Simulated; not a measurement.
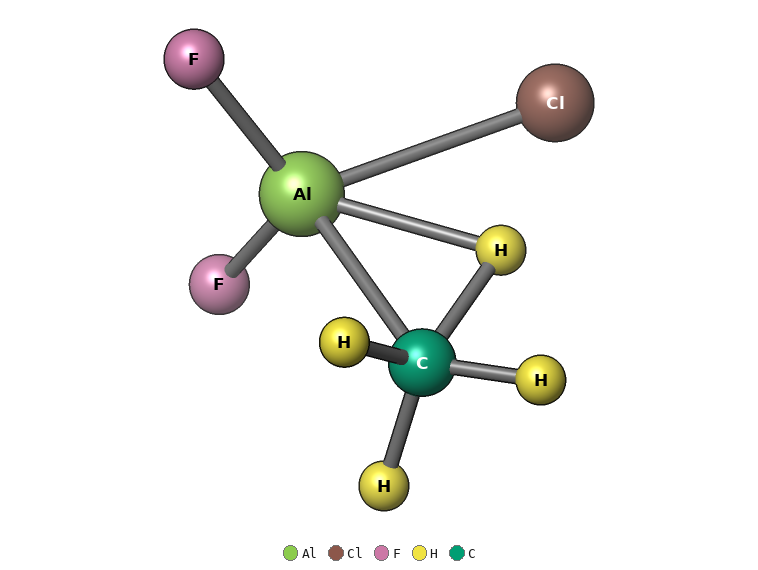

The structure as it stands in the input.

The calculation was set up as follows.

```yaml
crystal:
  periodic: [false, false, false]
  atoms:
    - {symbol: Al, position_ang: [-0.913746, -0.350843, -0.547073]}
    - {symbol: Cl, position_ang: [0.107791, -2.249978, 0.121122]}
    - {symbol: F, position_ang: [-0.872861, -0.159131, -2.191267]}
    - {symbol: F, position_ang: [-2.310307, -0.114900, 0.251459]}
    - {symbol: H, position_ang: [0.627176, -0.666025, 0.325500]}
    - {symbol: C, position_ang: [0.686737, 0.626762, 0.411190]}
    - {symbol: H, position_ang: [0.148553, 1.246132, 1.219212]}
    - {symbol: H, position_ang: [1.632784, 0.371701, 0.815305]}
    - {symbol: H, position_ang: [0.893672, 1.296380, -0.405447]}
basis:
  gaussian: {orbitals: def2-TZVP}
hamiltonian: {xc: pbe0, dispersion: d4}
relax: {f_tol: 0.005, max_steps: 200}
```

Command:

```sh
dft run in.yaml --threads 4 --pin off --events-out ev --progress --plain --max-ram 9574MiB
```

Output (its end):

```
mean field -25651.59576774 eV, -942.6787571882 hartree, gradient 2.8e-5 eV, S^2 0.000000; 1 other end points of the search recorded, 0 dependent functions left out
the calculation of the forces begins
reference -25651.59579966 eV, -942.6787583613 hartree; 29, 29 occupied and 162, 162 virtual orbitals, 1215 factors
Total energy: -25651.74073994 eV, -942.6840848186 hartree
Atom 0 at    -0.949813    -0.706460    -0.671950 Å, force    -0.000407     0.000087    -0.000031 eV/Å
Atom 1 at    -0.287942    -2.653530    -0.366047 Å, force    -0.000138     0.000697    -0.000094 eV/Å
Atom 2 at    -0.722317    -0.027674    -2.149177 Å, force    -0.001086    -0.000432     0.002140 eV/Å
Atom 3 at    -2.109415    -0.084738     0.304780 Å, force     0.001297    -0.000392    -0.002216 eV/Å
Atom 4 at     0.591878    -0.335389     0.905182 Å, force     0.000069     0.001885    -0.000094 eV/Å
Atom 5 at     0.794603     0.692750     0.574361 Å, force    -0.000409    -0.000872     0.000000 eV/Å
Atom 6 at     0.251615     1.384130     1.212995 Å, force     0.000425    -0.001155    -0.001091 eV/Å
Atom 7 at     1.871935     0.822070     0.666987 Å, force     0.000171    -0.000018    -0.000120 eV/Å
Atom 8 at     0.559256     0.908939    -0.477129 Å, force     0.000078     0.000201     0.001506 eV/Å
Dipole moment:     0.442642     0.267419     0.286365 e Å
```

Run time: the PBE0-D4/def2-TZVP run behind this (9 atoms in its input) took 62 s (wall time) on 4 threads of Arm Neoverse V2. The host was shared, so the time is rough. The program was a development build.
